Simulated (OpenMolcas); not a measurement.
Run report: Cu²⁺ complex, multiconfigurational calculation

- system: Cu²⁺ with 6 ligands (CN; octahedron, 2.26 Å), neutralised by 6 outer point charges of +0.67 e, whose field is part of the energies.
- method: state-averaged SS-CASPT2, IPEA shift 0.25, imaginary shift 0.1 hartree, closed shells 3s 3p of the metal and the valence shells of the ligands correlated, active space 9 electrons in the shell 3d, basis ANO-RCC-VDZP on the metal and ANO-RCC-VDZP on the ligands, DKH2 scalar Hamiltonian, spin-orbit coupling by RASSI with atomic mean-field integrals (OpenMolcas)

Input:
```
&GATEWAY
Coord
13

Cu 0.0 0.0 0.0
C 2.260000 0.000000 0.000000
N 3.420000 0.000000 0.000000
C 0.000000 2.260000 0.000000
N 0.000000 3.420000 0.000000
C -2.260000 0.000000 0.000000
N -3.420000 0.000000 0.000000
C 0.000000 -2.260000 0.000000
N 0.000000 -3.420000 0.000000
C 0.000000 0.000000 2.260000
N 0.000000 0.000000 3.420000
C 0.000000 0.000000 -2.260000
N 0.000000 0.000000 -3.420000
Basis=Cu.ANO-RCC-VDZP,C.ANO-RCC-VDZP,N.ANO-RCC-VDZP
Group=XYZ
NoMove
AngMom=0.0 0.0 0.0
AMFI
RICD
XField
3 Angstrom 0
5.820000 0.000000 0.000000 0.666667
0.000000 5.820000 0.000000 0.666667
0.000000 0.000000 5.820000 0.666667
&SEWARD
&RASSCF
FileOrb=start.orb
Symmetry=1
Spin=2
nActEl=9 0 0
Inactive=24 27
Ras2=5 0
CIRoot=5 5 1
SDav=5
CIMx=300
Iter=150 100
PrWF=0.3
OrbListing=Nothing
MaxOrb=0
LevShft=1.0
>>> COPY $Project.JobIph JOB001
&RASSI
NrOfJobIphs=1 5
1 2 3 4 5
IphNames
JOB001
EJob
SpinOrbit
DIPRint=1.0
SOCoupling=1000.0
Subsets=2
Property=9
'ANGMOM' 1 'ANGMOM' 2 'ANGMOM' 3 'MLTPL  1' 1 'MLTPL  1' 2 'MLTPL  1' 3
'AMFI' 1 'AMFI' 2 'AMFI' 3
SOProperty=3
'ANGMOM' 1 'ANGMOM' 2 'ANGMOM' 3
>>> COPY JOB001 $Project.JobIph
&CASPT2
Multistate=5 1 2 3 4 5
NoMult
Frozen=8 9
IPEA=0.25
Imaginary=0.1
MaxIter=60
WThr=0.0 0.3 0.05
PrWF=0.5
NoMix
```

The file start.orb holds starting orbitals from an earlier step. A driver script formed the levels outside the program, from RASSI's spin-orbit matrix and the CASPT2 energies (for multi-state variants, the effective Hamiltonian), averaged over the components of each term or state. The log and the time are those of the CASPT2 step.

Hardware: 1 thread of Arm Neoverse V1, 24 GiB of memory available, shared host.

Launched with:
```bash
OMP_NUM_THREADS=1 MOLCAS_MEM=2457 MOLCAS_PROJECT=a pymolcas a.inp > a.log  # once for each step of the input, in one work folder
```

The program's output (extracts):
```
--- CASPT2 ---
Orbital specifications:
      -----------------------

      Symmetry species                           1   2
                                                ag  au
      Frozen orbitals                            8   9
      Inactive orbitals                         16  18
      Active orbitals                            5   0
      Secondary orbitals                        70  76
      Deleted orbitals                           0   0
      Number of basis functions                 99 103
Type of calculation                        SS-CASPT2
      Fock operator                              state-specific
      IPEA shift                                 0.25
      Real shift                                 0.00
      Imaginary shift                            0.10
      The input orbitals will be transformed to quasi-canonical
Reference energy:       -2208.6116313203
      E2 (Non-variational):      -2.3542732231
      Shift correction:          -0.0032678428
      E2 (Variational):          -2.3575410659
      Total energy:           -2210.9691723862
      Residual norm:              0.0000005669
      Reference weight:           0.56759
      Contributions to the CASPT2 correlation energy
      Active & Virtual Only:         -0.3045675761
      One Inactive Excited:          -0.2460949041
      Two Inactive Excited:          -1.8036107430
Reference energy:       -2208.6116313203
      E2 (Non-variational):      -2.3542749494
      Shift correction:          -0.0032678296
      E2 (Variational):          -2.3575427790
      Total energy:           -2210.9691740993
      Residual norm:              0.0000006264
      Reference weight:           0.56759
      Contributions to the CASPT2 correlation energy
      Active & Virtual Only:         -0.3045683868
      One Inactive Excited:          -0.2460958069
      Two Inactive Excited:          -1.8036107557
::    CASPT2 Root  1     Total energy:  -2210.96917239
::    CASPT2 Root  2     Total energy:  -2210.96917410
::    CASPT2 Root  3     Total energy:  -2210.92523171
::    CASPT2 Root  4     Total energy:  -2210.92523171
::    CASPT2 Root  5     Total energy:  -2210.92523170
```

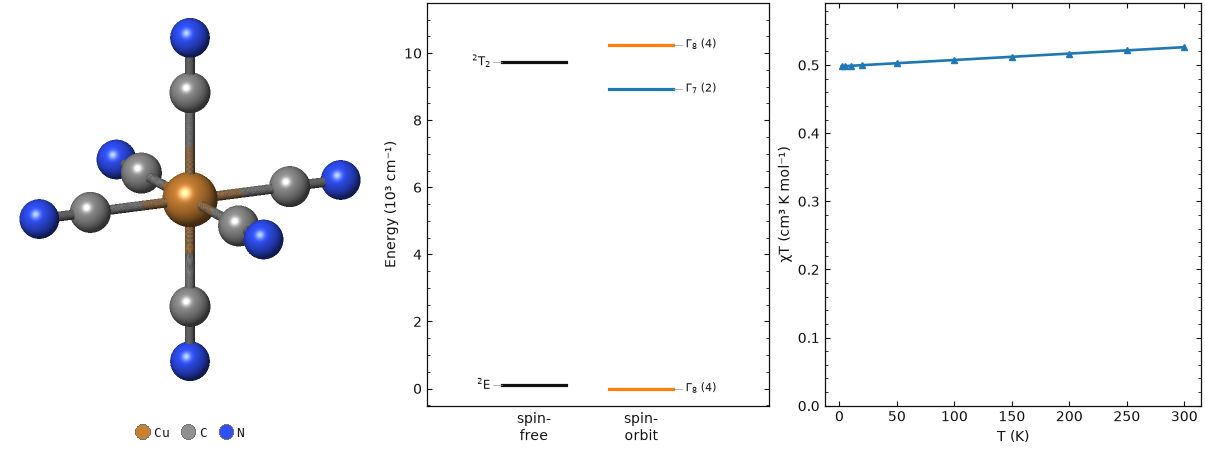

Figure 1. Cu²⁺ (3d⁹) with 6 ligands, CN⁻ (bound by C), at 2.26 Å (arrangement: octahedron, Oh), neutralised by outer point charges of +0.67 e, and its levels and susceptibility. Labels give the representation in O, Td, D4 or D3 as the site allows (double group for half-integer spin) where it could be assigned and, in brackets, the degeneracy; spin-free states, where drawn, share the zero of the spin-orbit levels. Powder susceptibility by Van Vleck's formula. The ground level is Γ₈, 4-fold degenerate, 100 % from states of spin multiplicity 2. The next level lies at 8,930 cm⁻¹ (Γ₇). The lowest spin-free state is ²E, from the free-ion D term; of the same spin there follows at 9,640 cm⁻¹ (²T₂) above it. A ligand-field fit to the spin-free states gives |10Dq| = 9,640 cm⁻¹. χT is 0.498 cm³ K mol⁻¹ at 2 K and 0.526 at 300 K, an effective moment of 2.05 μB.

Results in brief:

- outcome: converged
- energy of the lowest spin-free term: −2210.96917 hartree
- energy of the lowest spin-orbit level: −2210.96963 hartree
- CASPT2 correlation energy: −2.3575 hartree
- largest spread among components of a term: 0.4 cm⁻¹
- lowest reference weight: 0.568
- wall time: 48 s
- peak memory: 0.18 GiB

Remarks:

To bear in mind: orbital doublet at a regular site, Jahn-Teller distortion not allowed for; covalent bonds, ligand orbitals missing from the active space; with a single d shell and no ligand orbitals active, the ligand field and the g values of a late 3d ion can be well off; distances are set from ionic radii, not optimised.
